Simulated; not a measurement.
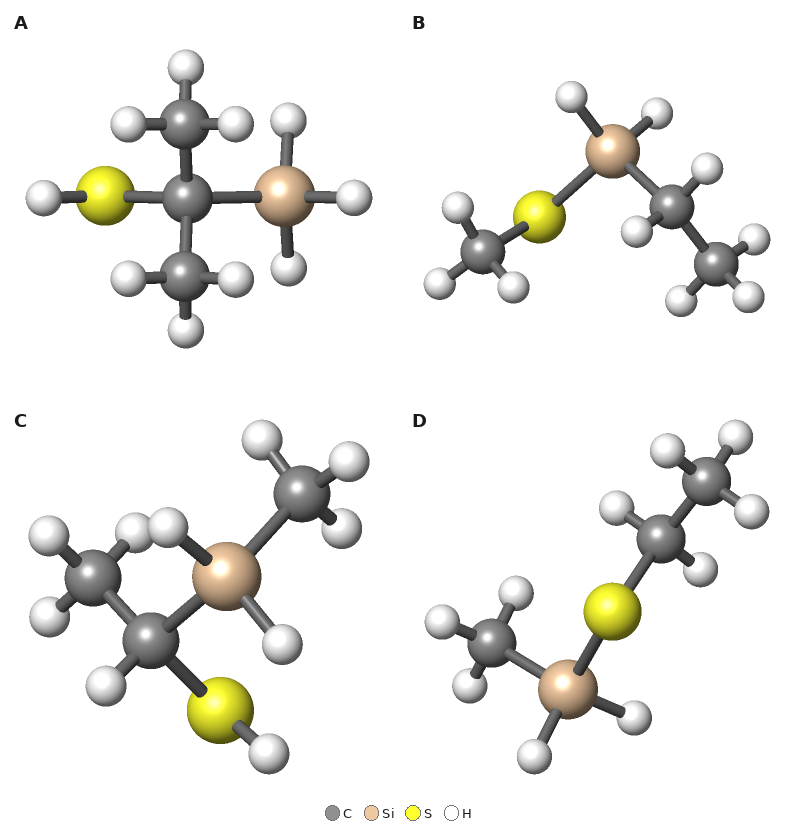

(Drawn from a calculation with the program.)

Match each picture to its SMILES.
(1) CCS[SiH2]C
(2) CC[SiH2]SC
(3) C[SiH2][C@@H](C)S
(4) CC(C)([SiH3])S

Answer. A is (4), B is (2), C is (3), D is (1).

Cost: 4 timed runs behind this needed 12 to 25 s of wall time each, on 2 threads of AMD EPYC 7R13, plus one NVIDIA H100 GPU for 3 of the runs. Shared hosts and GPUs; development build.
